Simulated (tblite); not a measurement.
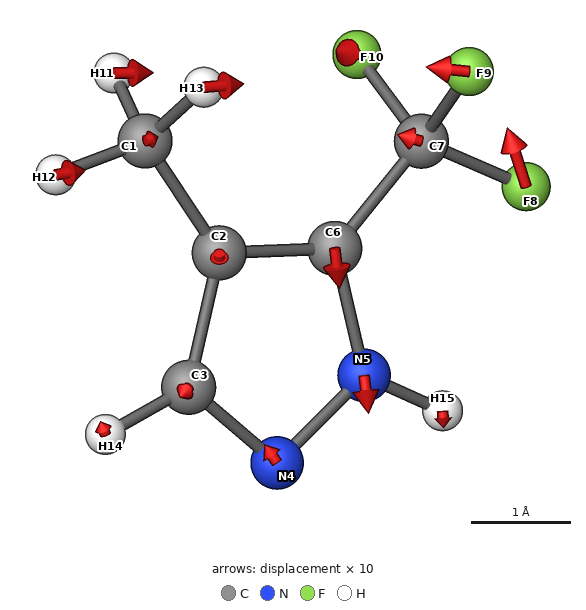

This is a relaxation of C5H5F3N2. The starting structure is drawn; red arrows show the displacements, 10 times their true length. The two geometries are superimposed by the best rigid fit.

Style: ball-and-stick. Shown at a tilt.

The calculation used tblite 0.8.0, GFN2-xTB geometry optimisation, gas phase. 

Question: Which element moves most?

Answer: Fluorine: up to 0.066 Å, against 0.049 Å for hydrogen.

Question: Describe the change and its energy.

Answer: The energy falls by 2.43 kcal/mol in 31 geometry steps. F8 moves most after the best rigid fit: 0.066 Å. Largest moves by element: F 0.066 Å, H 0.049 Å, C 0.044 Å, N 0.040 Å. Among the contacts that change: N4–N5 1.345 → 1.319 Å, C1–H12 1.106 → 1.086 Å, C7–F10 1.364 → 1.345 Å, C3–H14 1.088 → 1.071 Å. Among the angles between lasting bonds that change: C2–C6–C7 133.7° → 130.2°, N4–N5–H15 117.5° → 120.9°, C3–N4–N5 103.0° → 106.4°.
